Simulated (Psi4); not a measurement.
Frequency calculation, with input and output: PH$_{3}$

System: PH$_{3}$, SMILES P.
Method: B3LYP/3-21G, RKS, dispersion D3(BJ) (Psi4 1.11).

The geometry was optimised with B3LYP/3-21G.

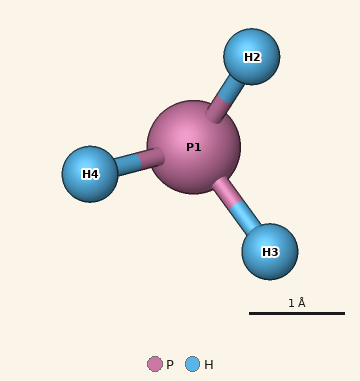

Fig. 1: The structure as given in the input (ball-and-stick view, seen at a tilt; atoms are numbered from 1 in the order of the input). Bond lengths as drawn: H–P 1.44 Å.

**Input (run_ase.py)**
```python
import numpy as np
from ase.calculators.psi4 import Psi4
from ase.io import read
from ase.vibrations import Vibrations

a = read('h3p.xyz')
calc = Psi4(atoms=a, method='b3lyp-d3bj', basis='3-21G', memory='1600MB', num_threads=1, charge=0, multiplicity=1, label='h3p')
a.calc = calc

vib = Vibrations(a, delta=0.005)
vib.run()
vib.summary()
```

**File h3p.xyz**
```
4
H3P
P      0.346461    -0.326937    -0.333239
H      0.641394    -0.032410     1.050093
H     -1.028306    -0.674163    -0.056150
H      0.026849     1.046511    -0.647559
```

Hardware: 1 thread of Intel Xeon (Granite Rapids), 12 GiB of memory available, shared host.

Launch command:
```bash
python run_ase.py
```

**What the program printed**
```
gradient() will perform analytic gradient computation.

   => Loading Basis Set <=

    Name: 3-21G
    Role: ORBITAL
    Keyword: BASIS

   => B3LYP-D3(BJ): Empirical Dispersion <=

        s6 =       1.000000
        s8 =       1.988900
        a1 =       0.398100
        a2 =       4.421100

         ---------------------------------------------------------
                                   SCF
                              RKS Reference
                        1 Threads,   1525 MiB Core
         ---------------------------------------------------------

  ==> Geometry <==

    Molecular point group: c1
    Full point group: C1

    Geometry (in Angstrom), charge = 0, multiplicity = 1:

       Center              X                  Y                   Z               Mass
    ------------   -----------------  -----------------  -----------------  -----------------
         P            0.041485627379    -0.039152708197    -0.040052472648    30.973761998420
         H            0.336418627379     0.255374291803     1.343279527352     1.007825032230
         H           -1.333281372621    -0.386378708197     0.237036527352     1.007825032230
         H           -0.278126372621     1.334295291803    -0.349372472648     1.007825032230

  Running in c1 symmetry.

  Rotational constants: A =      4.30879  B =      4.29790  C =      3.78767 [cm^-1]
  Rotational constants: A = 129174.15414  B = 128847.75625  C = 113551.57827 [MHz]
  Nuclear repulsion =   17.241884072340223

  Charge       = 0
  Multiplicity = 1
  Electrons    = 18
  Nalpha       = 9
  Nbeta        = 9

  ==> Algorithm <==

  SCF Algorithm Type is DF.
  DIIS enabled.
  MOM disabled.
  Fractional occupation disabled.
  Guess Type is SAD.
  Energy threshold   = 1.00e-08
  Density threshold  = 1.00e-08
  Integral threshold = 1.00e-12

  ==> Primary Basis <==

  Basis Set: 3-21G
    Blend: 3-21G
    Number of shells: 13
    Number of basis functions: 19
    Number of Cartesian functions: 19
    Spherical Harmonics?: false
    Max angular momentum: 1

  ==> DFT Potential <==

   => LibXC <=

    Version 7.1.2

   => Composite Functional: B3LYP-D3BJ2B <=

    B3LYP-d3bj2b Hyb-GGA Exchange-Correlation Functional

    Deriv               =              1
    GGA                 =           TRUE
    Meta                =          FALSE

    Exchange Hybrid     =           TRUE
    MP2 Hybrid          =          FALSE

   => Exchange Functionals <=

    0.0800   Slater exchange
    0.7200         Becke 88

   => Exact (HF) Exchange <=

    0.2000               HF

   => Correlation Functionals <=

    0.1900   Vosko, Wilk & Nusair (VWN5_RPA)
    0.8100   Lee, Yang & Parr

   => LibXC Density Thresholds  <==

    XC_HYB_GGA_XC_B3LYP:  1.00E-15

   => Molecular Quadrature <=

    Radial Scheme          =       TREUTLER
    Pruning Scheme         =           NONE
    Nuclear Scheme         =       TREUTLER

    Blocking Scheme        =         OCTREE
    BS radius alpha        =              1
    Pruning alpha          =              1
    Radial Points          =             75
    Spherical Points       =            302
    Total Points           =          87085
    Total Blocks           =            710
    Max Points             =            256
    Max Functions          =             19
    Weights Tolerance      =       1.00E-15

   => Loading Basis Set <=

    Name: (3-21G AUX)
    Role: JKFIT
    Keyword: DF_BASIS_SCF

  ==> Integral Setup <==

  DFHelper Memory: AOs need 0.001 GiB; user supplied 1.073 GiB.
  SCF_SUBTYPE=INCORE selected. In-core MEM_DF algorithm will be used.
  Using in-core AOs.

  ==> MemDFJK: Density-Fitted J/K Matrices <==

    J tasked:                   Yes
    K tasked:                   Yes
    wK tasked:                   No
    Memory [MiB]:              1099
    Algorithm:                 Core
    Schwarz Cutoff:           1E-12
    Mask sparsity (%):       0.0000
    Fitting Condition:        1E-10

   => Auxiliary Basis Set <=

  Basis Set: (3-21G AUX)
    Blend: DEF2-UNIVERSAL-JKFIT
    Number of shells: 56
    Number of basis functions: 215
    Number of Cartesian functions: 215
    Spherical Harmonics?: false
    Max angular momentum: 4

  Cached 100.0% of DFT collocation blocks in 0.044 [GiB].

  Minimum eigenvalue in the overlap matrix is 2.2291363687E-02.
  Reciprocal condition number of the overlap matrix is 6.4601011695E-03.
    Using symmetric orthogonalization.

  ==> Pre-Iterations <==

  SCF Guess: Superposition of Atomic Densities via on-the-fly atomic UHF (no occupation information).

   -------------------------
    Irrep   Nso     Nmo
   -------------------------
     A         19      19
   -------------------------
    Total      19      19
   -------------------------

  ==> Iterations <==

                           Total Energy        Delta E     RMS |[F,P]|

   @DF-RKS iter SAD:  -341.11772423741417   -3.41118e+02   0.00000e+00
   @DF-RKS iter   1:  -341.36079929179152   -2.43075e-01   1.19154e-02 DIIS/ADIIS
   @DF-RKS iter   2:  -341.36789398229536   -7.09469e-03   1.05759e-02 DIIS/ADIIS
   @DF-RKS iter   3:  -341.39658888847509   -2.86949e-02   1.51570e-04 DIIS/ADIIS
   @DF-RKS iter   4:  -341.39659750573634   -8.61726e-06   3.01795e-05 DIIS
   @DF-RKS iter   5:  -341.39659778942149   -2.83685e-07   5.46057e-07 DIIS
   @DF-RKS iter   6:  -341.39659778951085   -8.93579e-11   1.19083e-07 DIIS
   @DF-RKS iter   7:  -341.39659778951614   -5.28644e-12   3.30949e-08 DIIS
   @DF-RKS iter   8:  -341.39659778951619   -5.68434e-14   1.16774e-09 DIIS
  Energy and wave function converged.

  ==> Post-Iterations <==

   Electrons on quadrature grid:
      Ntotal   =   17.9999992446 ; deviation = -7.554e-07

    Orbital Energies [Eh]
    ---------------------

    Doubly Occupied:

       1A    -76.525342     2A     -6.514057     3A     -4.676624
       4A     -4.676616     5A     -4.671168     6A     -0.663329
       7A     -0.393045     8A     -0.392743     9A     -0.271485

    Virtual:

      10A      0.039711    11A      0.039947    12A      0.106994
      13A      0.420145    14A      0.420231    15A      0.449119
      16A      0.560934    17A      0.934555    18A      0.995131
      19A      0.995368

    Final Occupation by Irrep:
              A
    DOCC [     9 ]
    NA   [     9 ]
    NB   [     9 ]

  @DF-RKS Final Energy:  -341.39659778951619

   => Energetics <=

    Nuclear Repulsion Energy =             17.2418840723402234
    One-Electron Energy =                -505.7779605565369820
    Two-Electron Energy =                 166.6983979336284563
    DFT Exchange-Correlation Energy =     -19.5565252726593926
    Empirical Dispersion Energy =          -0.0023939662885243
    VV10 Nonlocal Energy =                  0.0000000000000000
    Total Energy =                       -341.3965977895161927

Computation Completed

Properties will be evaluated at   0.000000,   0.000000,   0.000000 [a0]

Properties computed using the SCF density matrix

 Multipole Moments:

 ------------------------------------------------------------------------------------
     Multipole            Electronic (a.u.)      Nuclear  (a.u.)        Total (a.u.)
 ------------------------------------------------------------------------------------

 L = 1.  Multiply by 2.5417464519 to convert [e a0] to [Debye]
 Dipole X            :          0.9235732           -1.2334331           -0.3098600
 Dipole Y            :         -0.8723753            1.1640718            0.2916964
 Dipole Z            :         -0.8927523            1.1908232            0.2980709
 Magnitude           :                                                    0.5195635

 ------------------------------------------------------------------------------------

	total time  =          1 seconds =       0.02 minutes

         ------------------------------------------------------------
                                   SCF GRAD
         ------------------------------------------------------------

  ==> Geometry <==

    Molecular point group: c1
    Full point group: C1

    Geometry (in Angstrom), charge = 0, multiplicity = 1:

       Center              X                  Y                   Z               Mass
    ------------   -----------------  -----------------  -----------------  -----------------
         P            0.041485627379    -0.039152708197    -0.040052472648    30.973761998420
         H            0.336418627379     0.255374291803     1.343279527352     1.007825032230
         H           -1.333281372621    -0.386378708197     0.237036527352     1.007825032230
         H           -0.278126372621     1.334295291803    -0.349372472648     1.007825032230

  Nuclear repulsion =   17.241884072340223

  ==> Basis Set <==

  Basis Set: 3-21G
    Blend: 3-21G
    Number of shells: 13
    Number of basis functions: 19
    Number of Cartesian functions: 19
    Spherical Harmonics?: false
    Max angular momentum: 1

  ==> DFJKGrad: Density-Fitted SCF Gradients <==

    Gradient:                    1
    J tasked:                  Yes
    K tasked:                  Yes
    wK tasked:                  No
    Integrals threads:           1
    Memory [MiB]:             1144
    Schwarz Cutoff:          1E-12
    Fitting Condition:       1E-10

   => Auxiliary Basis Set <=

  Basis Set: (3-21G AUX)
    Blend: DEF2-UNIVERSAL-JKFIT
    Number of shells: 56
    Number of basis functions: 215
    Number of Cartesian functions: 215
    Spherical Harmonics?: false
    Max angular momentum: 4

  ==> DFT Potential <==

   => LibXC <=

    Version 7.1.2

   => Composite Functional: B3LYP-D3BJ2B <=

    B3LYP-d3bj2b Hyb-GGA Exchange-Correlation Functional

    Deriv               =              1
    GGA                 =           TRUE
    Meta                =          FALSE

    Exchange Hybrid     =           TRUE
    MP2 Hybrid          =          FALSE

   => Exchange Functionals <=

    0.0800   Slater exchange
    0.7200         Becke 88

   => Exact (HF) Exchange <=

    0.2000               HF

   => Correlation Functionals <=

    0.1900   Vosko, Wilk & Nusair (VWN5_RPA)
    0.8100   Lee, Yang & Parr

   => LibXC Density Thresholds  <==

    XC_HYB_GGA_XC_B3LYP:  1.00E-15

   => Molecular Quadrature <=

    Radial Scheme          =       TREUTLER
    Pruning Scheme         =           NONE
    Nuclear Scheme         =       TREUTLER

    Blocking Scheme        =         OCTREE
    BS radius alpha        =              1
    Pruning alpha          =              1
    Radial Points          =             75
    Spherical Points       =            302
    Total Points           =          87085
    Total Blocks           =            710
    Max Points             =            256
    Max Functions          =             19
    Weights Tolerance      =       1.00E-15

  -Total Gradient:
     Atom            X                  Y                   Z
    ------   -----------------  -----------------  -----------------
       1        0.000156260546    -0.000084171089    -0.000424980828
       2       -0.000316957598     0.000312322521    -0.000249001667
       3        0.000168366104     0.000308039671     0.000095611216
       4       -0.000004910147    -0.000536992524     0.000580289290

	total time  =          0 seconds =       0.00 minutes
```

**Standard output**
```
---------------------
  #    meV     cm^-1
---------------------
  0    8.1i     65.0i
  1    4.2i     33.6i
  2    4.0i     32.2i
  3    1.2i     10.0i
  4    0.9i      6.9i
  5    1.7      14.0
  6  128.0    1032.0
  7  146.6    1182.2
  8  146.8    1184.1
  9  279.5    2254.6
 10  281.0    2266.5
 11  281.0    2266.6
---------------------
Zero-point energy: 0.632 eV
```

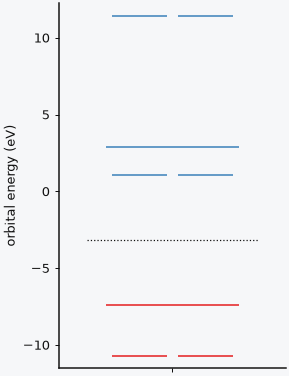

Fig. 2: Orbital energies near the frontier; the dotted line parts filled from empty levels, and levels within 0.02 eV of each other stand side by side. Highest filled −7.38 eV, lowest empty 1.08 eV, 8.46 eV apart.

**Key numbers**

```tsv
quantity	value
outcome	converged
total energy	−341.396600 hartree
dispersion energy	−0.002394 hartree
basis functions	19
HOMO	−7.38 eV
LUMO	1.08 eV
dipole moment	1.32 D
wall time	23 s
peak memory	0.54 GiB
```
